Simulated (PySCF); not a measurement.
**C$_{3}$H$_{10}$F$_{2}$Si$_{3}$: density, localisation and related maps**

The calculation's input:

```
{"job": {"kind": "nmr", "xc": "PBE0", "basis": "pcSseg-1"}, "charge": 0, "multiplicity": 1}
C     -2.415014    -0.621667     0.427108
C     -1.452754    -0.047245    -0.607141
C     -0.141566     0.416708    -0.000542
F     -0.447637     1.475041     0.906479
Si     1.190210     1.194004    -1.220861
Si     2.777723     0.238332     0.203273
F      3.843595    -0.743926    -0.542578
Si     0.902824    -0.865286     1.061255
H     -1.987151    -1.505442     0.896085
H     -2.611958     0.117155     1.200178
H     -3.358945    -0.895394    -0.039086
H     -1.219534    -0.802017    -1.361678
H     -1.933542     0.796079    -1.111320
H      1.003087     0.630590    -2.564848
H      0.981874     2.638667    -1.326863
H      3.715176     1.017632     1.010240
H      0.512630    -0.806588     2.470759
H      0.632222    -2.230323     0.587885
```

Launched as:

```sh
OMP_NUM_THREADS=1 python probes_run.py task.json out
```

Geometry: GFN2-xTB.

Level of theory: PySCF, PBE0/pcSseg-1, SCF density, gas phase, non-relativistic.

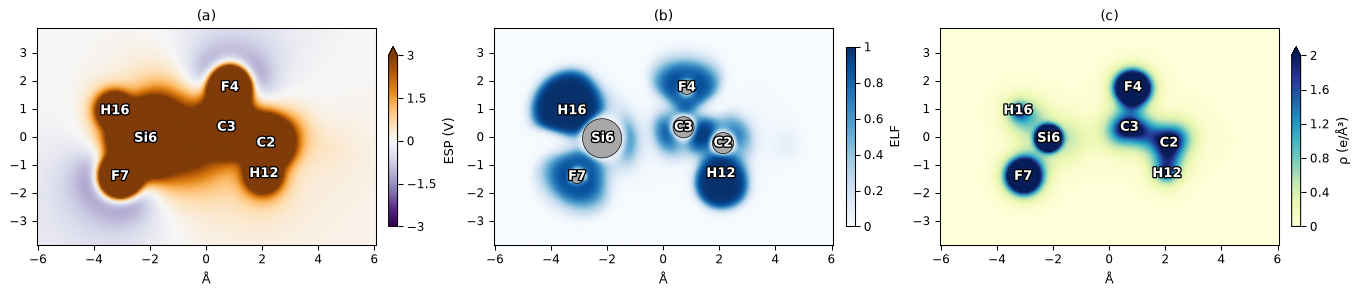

Figure 1. (a) electrostatic potential; (b) electron localisation function; (c) total electron density on the plane of atoms C2, C3 and F4. Grey discs cover the atomic cores in the ELF map.

### What does the map show?

The section cuts through C, F, Si and H sites.
C–F (1.43 Å): ρ is about 1.8 e/Å³ halfway, with its minimum of 1.4 e/Å³ about 0.5 Å from C; the ELF peaks at about 0.80 between the atoms; a shared but strongly polarised pair.
C–C (1.52 Å): the density is about 1.7 e/Å³ at the midpoint; the ELF peaks at about 0.95 between the atoms, as expected for localised, covalent bonding.
Si–F (1.63 Å): ρ is about 1 e/Å³ halfway; the ELF peaks at about 0.80 in the valence shell of F, 0.6 Å from its nucleus, and is about 0.50 at the midpoint.
C–H (1.09 Å): the density is about 2 e/Å³ at the midpoint; the ELF climbs to about 1 towards the hydrogen, as it does in any bond to H (an ordinary covalent bond to hydrogen).
Si–H (1.46 Å): ρ is about 0.82 e/Å³ halfway; the ELF climbs to about 1 towards the hydrogen.
The ELF also peaks beside F7 and F4, away from the bonds: lone-pair regions.
In this plane, outside the dense part of the molecule, the potential is most negative (−1.2 V) near F7.

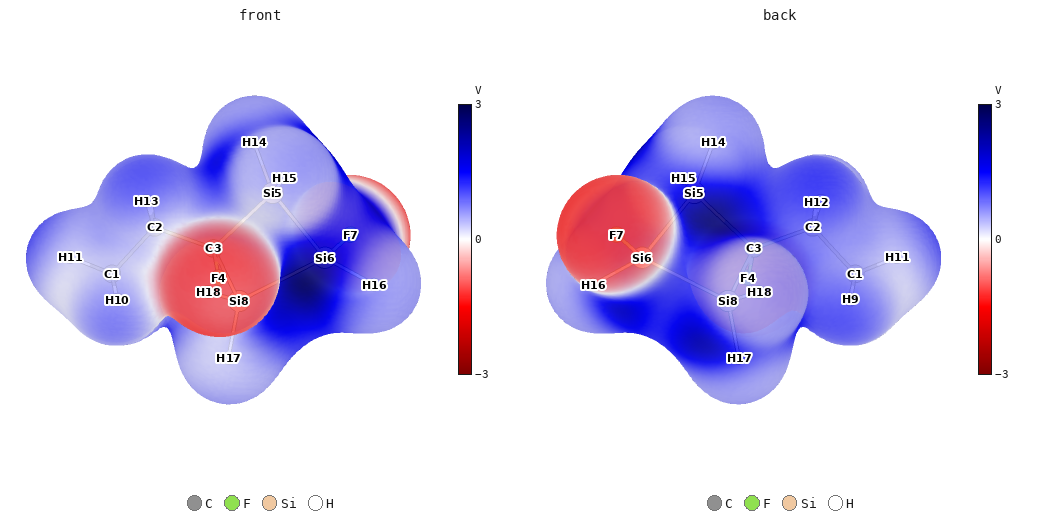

Figure 2. The electrostatic potential painted on the density surface at 0.004 e/bohr³, seen from the front and from behind; the colour scale runs from red (negative) to blue (positive).

### Where is the surface potential most negative and most positive?

The most negative region (about −1.2 V, or −28 kcal/mol for a unit charge) lies over F7, the most positive (about +2.6 V, or +60 kcal/mol for a unit charge) over Si5, Si6 and Si8.

Run time: the PBE0/pcSseg-1 NMR shielding run behind this (18 atoms in its input) needed 55 s of wall time on one thread of Arm Neoverse V1, with a peak memory of 0.94 GiB. The host was shared with other jobs, which can slow a run.
